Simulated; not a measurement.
# FH$_{5}$OSi$_{3}$ (SMILES F[SiH]1O[SiH2][SiH2]1): what the fields show

```csv
atom,x (Å),y (Å),z (Å)
F,-0.8079,-0.3596,2.5069
Si,-1.0161,0.1832,1.0235
O,-1.0264,-1.0689,-0.0545
Si,0.3051,-0.9910,-1.0775
Si,0.9252,1.0247,-0.0076
H,-2.2930,0.9061,1.0204
H,-0.1255,-0.9109,-2.4836
H,1.1771,-2.1649,-0.9067
H,2.1734,1.0656,0.7762
H,0.7711,2.2645,-0.7942
```

The calculation used RHF/6-31G*.

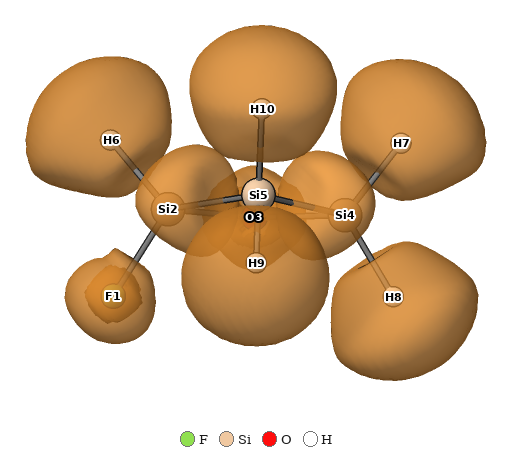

Figure 1. Isosurface of the electron localisation function at 0.8 (orange), seen from one side. Only the valence region is drawn (cores and ρ < 0.01 e/Å³ removed).

Where are the electrons localised?

At this value the surface marks out two regions between bonded Si–Si atoms (shared pairs), five regions around hydrogen nuclei, one region wrapped around F (its lone pairs, merged into a ring or cap) and one region wrapped around O (its lone pairs, merged into a ring or cap). Along the contacts the grid gives the following. Si–F (1.59 Å): the ELF peaks at about 0.85 in the valence shell of F, 0.6 Å from its nucleus, and is about 0.40 at the midpoint. Si–O (1.65 Å): the ELF peaks at about 0.85 between the atoms; a shared but strongly polarised pair.

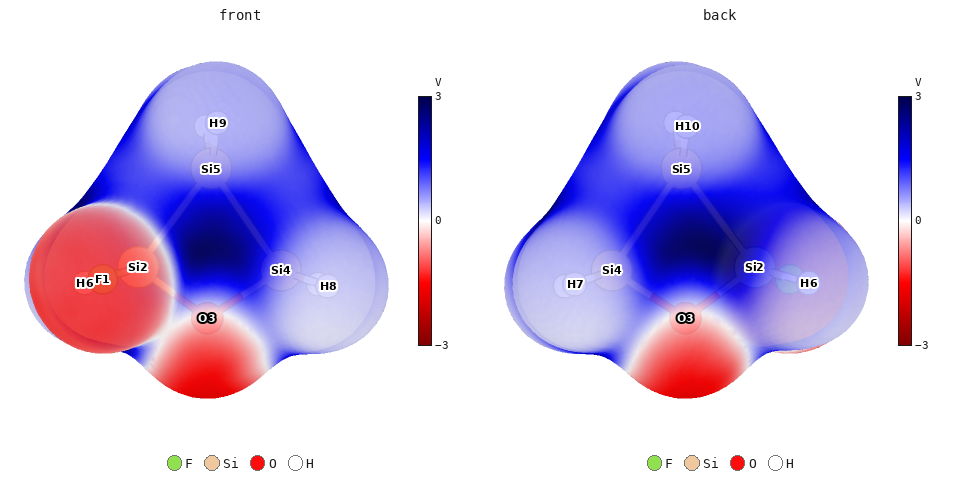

Figure 2. The molecular electrostatic potential painted on the density surface at 0.004 e/bohr³, seen from the front and from behind; red is negative and blue positive.

Describe the electrostatic potential map.

The most negative region (about −1.7 V) lies over O3, the most positive (about +2.8 V) over Si2, Si4 and Si5. O3 is a likely acceptor of a hydrogen bond.

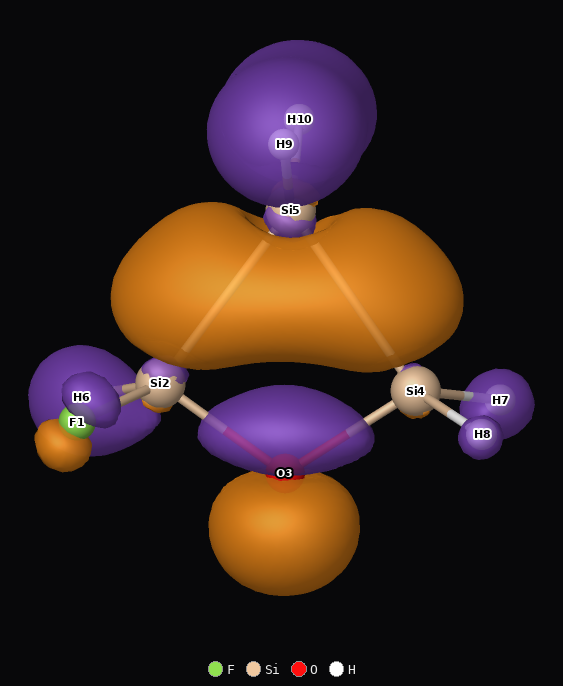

Figure 3. The HOMO−1 at ±0.1 Å⁻³ᐟ² (orange and purple are the two phases), seen across its widest extent.

What is the character of this orbital?

Its weight (Hirshfeld) is mainly on Si5 (about 30 %), O3 (about 20 %), Si2 (about 15 %), Si4 (about 10 %), H9 (about 5 %) and H10 (about 5 %). Its energy is −11.56 eV.

Run time: the run behind this (10 atoms in its input) took 30 s (wall time) on one thread of Arm Neoverse V1, with a peak memory of 0.19 GiB. Command: `dft run input.yaml --threads 1 --pin off --max-ram 2048MiB --backend cpu --events-out ev --progress --plain --runs-dir out`. The host was shared, so the time is rough. The program was a development build.
